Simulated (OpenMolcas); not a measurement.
# CH4N2O (urea): a chain of runs

Wanted: the energy (HF/ANO-S-VDZP), then a single-point energy (CASSCF(6,6)/ANO-S-VDZP), then the energy (CASPT2(6,6)/ANO-S-VDZP) of CH4N2O (urea). 

The results are computed with OpenMolcas 26.06.

**1. The structure to begin with**

CH4N2O: 8 atoms, total charge 0, spin state singlet. As SMILES, `NC(N)=O`. Geometry: relaxed at GFN2-xTB. This is one conformer, not always the lowest.

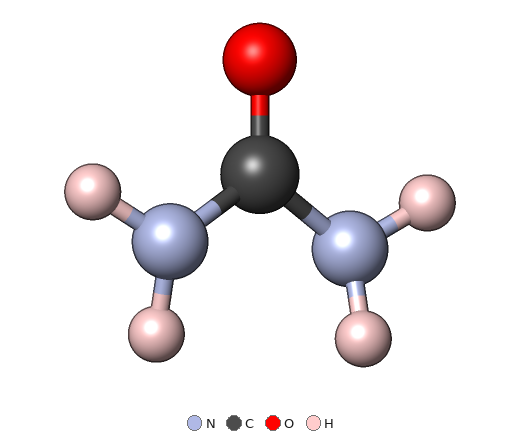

The structure, seen from a chosen angle (nitrogen light blue, carbon dark grey, oxygen red, hydrogen pink).

**2. A single-point energy at HF/ANO-S-VDZP (RICD fitting) (run 1)**

The input, step1.inp:

```
&GATEWAY
 Coord
 8
 bohr
 N     -0.22119244     2.15867195    -0.45493267
 C     -0.47490707    -0.40372109    -0.76815477
 N      0.63506136    -1.81336229     1.10433705
 O     -1.57805359    -1.33690564    -2.53635261
 H     -1.33456238     3.23173403    -1.56233107
 H      0.18857577     2.86533503     1.26095755
 H      0.82473317    -3.66931901     0.73831600
 H      1.96034519    -1.03243297     2.21816053
 Basis
 ANO-S-VDZP
 Group
 NoSym
 RICD

&SEWARD

&SCF
 PrOrbitals
 0
```

On the command line:

```
$ export MOLCAS_MEM=1860
$ pymolcas step1.inp > step1.log
```

The log of the run:

```text
--- Start Module: gateway ---
[...]
--- Stop Module: gateway /rc=_RC_ALL_IS_WELL_ ---
--- Start Module: seward ---
[...]
      Basis functions           76
--- Stop Module: seward /rc=_RC_ALL_IS_WELL_ ---
[...]
--- Start Module: scf ---
[...]
       Convergence after  12 Iterations
[...]
::    Total SCF energy                               -224.0436197028
[...]
      Total spin, S                                     0.0000000000
[...]
      Total electronic charge=   32.000000
      Total            charge=   -0.000000
[...]
      Dipole Moment (debye):
      Origin of the operator (angstrom)=   -0.2071   -0.1762   -0.3351
                   X=  2.1444E+00               Y=  1.8246E+00               Z=  3.4834E+00           Total=  4.4790E+00
      Quadrupole Moment (debye*angstrom):
[...]
--- Stop Module: scf /rc=_RC_ALL_IS_WELL_ ---
[...]
```

It took 3.3 s on 1 thread of Arm Neoverse V1, shared host; peak memory 0.083 GiB.

**3. A single-point energy at CASSCF(6,6)/ANO-S-VDZP (RICD fitting) (run 2)**

The input, step2.input:

```
* CH4N2O CASSCF

&GATEWAY
  Coord
  8
  bohr
  N     -0.22119244     2.15867195    -0.45493267
  C     -0.47490707    -0.40372109    -0.76815477
  N      0.63506136    -1.81336229     1.10433705
  O     -1.57805359    -1.33690564    -2.53635261
  H     -1.33456238     3.23173403    -1.56233107
  H      0.18857577     2.86533503     1.26095755
  H      0.82473317    -3.66931901     0.73831600
  H      1.96034519    -1.03243297     2.21816053
  Basis=ANO-S-VDZP
  Group=NoSym
  RICD

&SEWARD

&RASSCF
  FileOrb=$CurrDir/step1.ScfOrb
  Spin=1
  Nactel=6 0 0
  Inactive=13
  Ras2=6
  OrbListing=Nothing
  OrbAppear=Compact
```

On the command line:

```
$ export MOLCAS_MEM=1860
$ pymolcas step2.input > step2.log
```

The log of the run:

```text
--- Start Module: gateway ---
[...]
--- Stop Module: gateway /rc=_RC_ALL_IS_WELL_ ---
--- Start Module: seward ---
[...]
      Basis functions           76
--- Stop Module: seward /rc=_RC_ALL_IS_WELL_ ---
[...]
--- Start Module: rasscf ---
[...]
      Number of active orbitals                  6
[...]
      Spin quantum number                      0.0
[...]
      Active orbitals                            6
[...]
      Number of CSFs                           175
[...]
      Number of root(s) required                 1
[...]
 ###    WARNING: Large orbital rotation.                                     ###
 ###############################################################################
      Molecular orbital  18 of symmetry 1 MO space 2  weight is    0.014619
[...]
      Convergence after 57 iterations
[...]
      printout of CI-coefficients larger than  0.05 for root  1
      energy=    -224.121050
      conf/sym  111111     Coeff  Weight
             1  222000  -0.98082 0.96200
            16  220002   0.12068 0.01456
            27  u2d0ud   0.07377 0.00544
            29  202200   0.07760 0.00602
            43  022020   0.06018 0.00362
            52  u2u0dd  -0.06626 0.00439
      Natural orbitals and occupation numbers for root  1
      sym 1:   1.979741   1.984370   1.958814   0.015658   0.020316   0.041102
      ************************************************************************************************************************
      *                                                    Final results                                                     *
[...]
::    RASSCF root number  1 Total energy:   -224.12104970
[...]
      Total electronic charge=   32.000000
      Total            charge=   -0.000000
[...]
      Dipole Moment (debye):
      Origin of the operator (angstrom)=   -0.2071   -0.1762   -0.3351
                   X=  1.8262E+00               Y=  1.5687E+00               Z=  2.9920E+00           Total=  3.8403E+00
      Quadrupole Moment (debye*angstrom):
[...]
--- Stop Module: rasscf /rc=_RC_ALL_IS_WELL_ ---
[...]
```

Run time: 11 s. Hardware: 1 thread of Arm Neoverse V1, shared host; peak memory 0.083 GiB.

**4. A single-point energy at CASPT2(6,6)/ANO-S-VDZP (RICD fitting, ipea shift 0.25 Eh, pt2 variant SS) (run 3)**

The input, step3.input:

```
* CH4N2O CASPT2
&gateway
coord
8
bohr
N     -0.22119244     2.15867195    -0.45493267
C     -0.47490707    -0.40372109    -0.76815477
N      0.63506136    -1.81336229     1.10433705
O     -1.57805359    -1.33690564    -2.53635261
H     -1.33456238     3.23173403    -1.56233107
H      0.18857577     2.86533503     1.26095755
H      0.82473317    -3.66931901     0.73831600
H      1.96034519    -1.03243297     2.21816053
basis=ANO-S-VDZP
group=NoSym
ricd
&seward
&rasscf
fileorb=$CurrDir/step2.RasOrb
spin=1
nactel=6 0 0
inactive=13
ras2=6
orblisting=Nothing
orbappear=Compact
&caspt2
imaginary=0.2
```

On the command line:

```
$ export MOLCAS_MEM=1860
$ pymolcas step3.input > step3.log
```

The log of the run:

```text
--- Start Module: gateway ---
[...]
--- Stop Module: gateway /rc=_RC_ALL_IS_WELL_ ---
[...]
      Basis functions           76
[...]
--- Start Module: rasscf ---
[...]
      Number of active orbitals                  6
[...]
      Spin quantum number                      0.0
[...]
      Active orbitals                            6
[...]
      Number of CSFs                           175
[...]
      Number of root(s) required                 1
[...]
      Convergence after  4 iterations
[...]
      printout of CI-coefficients larger than  0.05 for root  1
      energy=    -224.121050
      conf/sym  111111     Coeff  Weight
             1  222000  -0.98082 0.96200
            16  220002   0.12068 0.01456
            27  u2d0ud   0.07377 0.00544
            29  202200   0.07760 0.00602
            43  022020   0.06018 0.00362
            52  u2u0dd  -0.06626 0.00439
      Natural orbitals and occupation numbers for root  1
      sym 1:   1.979741   1.984370   1.958814   0.015658   0.020316   0.041102
      ************************************************************************************************************************
      *                                                    Final results                                                     *
[...]
::    RASSCF root number  1 Total energy:   -224.12104970
[...]
      Total electronic charge=   32.000000
      Total            charge=   -0.000000
[...]
      Dipole Moment (debye):
      Origin of the operator (angstrom)=   -0.2071   -0.1762   -0.3351
                   X=  1.8262E+00               Y=  1.5687E+00               Z=  2.9920E+00           Total=  3.8403E+00
      Quadrupole Moment (debye*angstrom):
[...]
--- Stop Module: rasscf /rc=_RC_ALL_IS_WELL_ ---
[...]
--- Start Module: caspt2 ---
[...]
      E2 (Variational):          -0.5553681623
      Total energy:            -224.6764178664
[...]
      Reference weight:           0.85640
[...]
::    CASPT2 Root  1     Total energy:   -224.67641787
[...]
--- Stop Module: caspt2 /rc=_RC_ALL_IS_WELL_ ---
[...]
```

Run time: 4.8 s. Hardware: 1 thread of Arm Neoverse V1, shared host; peak memory 0.083 GiB.

**5. What came out**

| quantity | value |
| --- | --- |
| run 1, HF/ANO-S-VDZP: total energy | -224.04362 Eh |
| run 1, HF/ANO-S-VDZP: dipole moment | 4.48 D |
| run 1, HF/ANO-S-VDZP: HOMO energy | -11.53 eV |
| run 1, HF/ANO-S-VDZP: LUMO energy | 2.72 eV |
| run 1, HF/ANO-S-VDZP: HOMO–LUMO gap | 14.26 eV |
| run 2, CASSCF(6,6)/ANO-S-VDZP: total energy | -224.12105 Eh |
| run 2, CASSCF(6,6)/ANO-S-VDZP: dipole moment (CASSCF density) | 3.84 D |
| run 3, CASPT2(6,6)/ANO-S-VDZP: total energy | -224.67642 Eh |
| run 3, CASPT2(6,6)/ANO-S-VDZP: dipole moment (CASSCF density) | 3.84 D |

In words: Mulliken charges (run 1, HF/ANO-S-VDZP) run from -0.47 on O4 to +0.34 on C2.
